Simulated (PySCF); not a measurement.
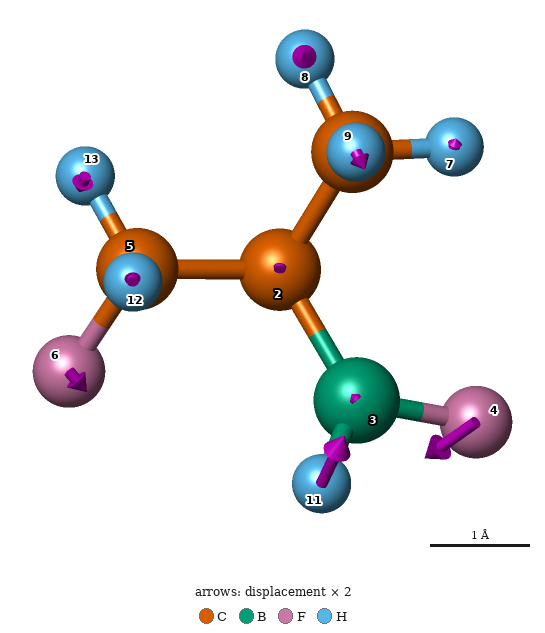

This is a relaxation of C$_{3}$H$_{7}$BF$_{2}$. The starting structure is drawn; purple arrows show the displacements, 2 times their true length. The two geometries are superimposed by the best rigid fit.

The picture is a ball-and-stick view, seen face on.

The start comes from GFN2-xTB. Its atoms were then displaced at random by about 0.01 Å.

Computed with PBE0-D3(BJ)/def2-SVP geometry optimisation, gas phase in PySCF 2.14.0, density-fitted response routines. 

**What did the optimiser do to the structure, and how much energy did it gain?**

The largest move after the best rigid fit is that of an F atom, 0.39 Å. By element the largest moves are F 0.39 Å, H 0.37 Å, C 0.06 Å, B 0.04 Å. Among the contacts that change: B–F 1.352 → 1.323 Å, B–H 1.189 → 1.213 Å, C–C 1.514 → 1.534 Å, C–H 1.085 → 1.105 Å. Among the angles between lasting bonds that change: B–C–C 113.8° → 110.7°, C–B–H 126.0° → 123.5°, F–B–H 114.6° → 116.8°. Among other motions, groups turn about B–C by about 20°. The energy falls by 0.084 eV in 13 geometry steps.

The PBE0-D3(BJ)/def2-SVP geometry optimisation behind this (13 atoms in its input) needed 1.9 min on one thread of Arm Neoverse N1, with a peak memory of 0.5 GiB. The host was shared with other jobs.
